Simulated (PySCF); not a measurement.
## Electronic structure of C5H9OSi (doublet) in real space

```yaml
atoms:
  - { symbol: C, position_ang: [-1.9831, 0.2712, 0.5738] }
  - { symbol: C, position_ang: [-1.0554, -0.2385, -0.5273] }
  - { symbol: C, position_ang: [-0.2563, -1.4423, -0.0168] }
  - { symbol: C, position_ang: [1.0133, -1.4045, 0.2425] }
  - { symbol: C, position_ang: [2.0652, -0.4188, 0.1552] }
  - { symbol: Si, position_ang: [1.2217, 1.2328, -0.4162] }
  - { symbol: O, position_ang: [-0.2254, 0.7901, -0.9855] }
  - { symbol: H, position_ang: [-1.3927, 0.5554, 1.4422] }
  - { symbol: H, position_ang: [-2.5318, 1.1420, 0.2212] }
  - { symbol: H, position_ang: [-2.6885, -0.5040, 0.8609] }
  - { symbol: H, position_ang: [-1.6500, -0.5592, -1.3945] }
  - { symbol: H, position_ang: [-0.8591, -2.3282, 0.1227] }
  - { symbol: H, position_ang: [2.5613, -0.2972, 1.1190] }
  - { symbol: H, position_ang: [2.8213, -0.7392, -0.5636] }
  - { symbol: H, position_ang: [1.8294, 1.8311, -1.5933] }
  - { symbol: H, position_ang: [1.1225, 2.1183, 0.7483] }
```

Geometry: GFN2-xTB.

Computed with PySCF, UKS B3LYP, pcH-1 on C H O Si, non-relativistic, mean-field spin-orbit, GIAO.

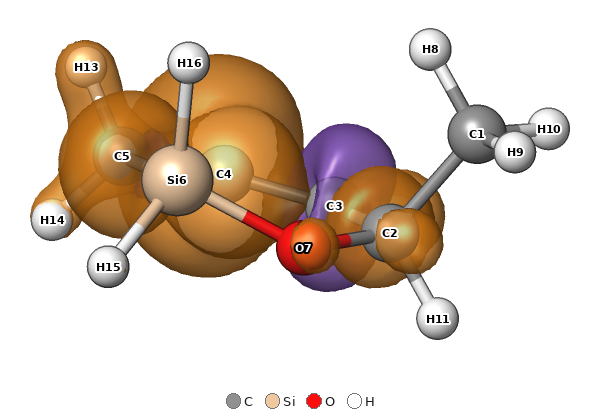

Figure 1. Isosurfaces of the spin density (α minus β) at +0.015 (orange) and −0.015 e/Å³ (purple), seen from one side.

> Which atoms carry the spin?

The unpaired spin (1 electron) lies mostly on C4 (about 0.7) and C5 (about 0.1), in electrons by Hirshfeld's partition.

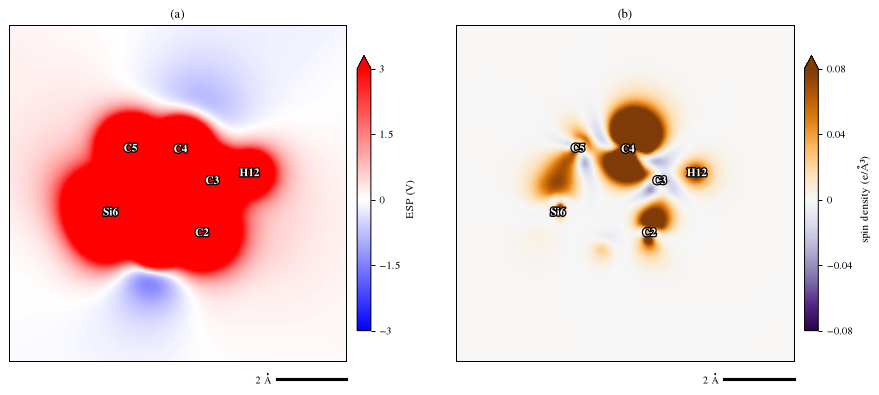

Figure 2. (a) electrostatic potential; (b) spin density on the plane of atoms C2, C3 and H12.

> Describe what can be read from this map.

- The section cuts through C, Si and H sites.
- In this plane, outside the dense part of the molecule, the potential is most negative (−1.4 V) near O7, which lies off the plane.

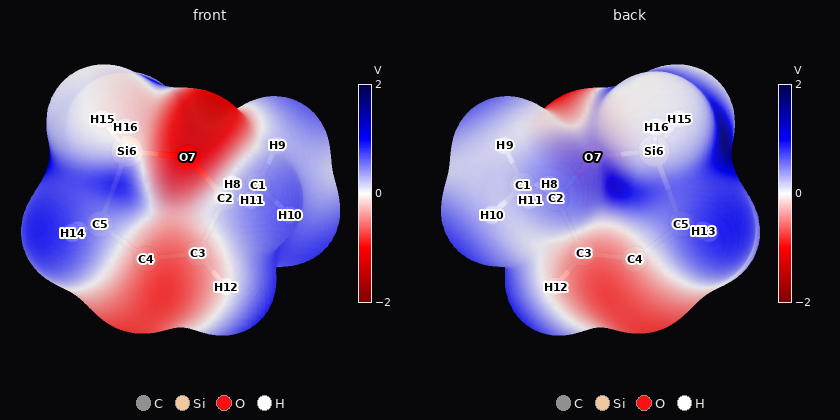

Figure 3. The molecular electrostatic potential painted on the density surface at 0.002 e/bohr³, seen from the front and from behind; red is negative and blue positive.

> Where is the surface potential most negative and most positive?

The most negative region (about −1.2 V, or −28 kcal/mol for a unit charge) lies over O7, the most positive (about +1.6 V, or +37 kcal/mol for a unit charge) over Si6. O7 is a likely acceptor of a hydrogen bond.

Cost: the PySCF run behind this (16 atoms in its input) took 78 s on one thread of Arm Neoverse V2, with a peak memory of 1.1 GiB. The host was shared with other jobs, which can slow a run.
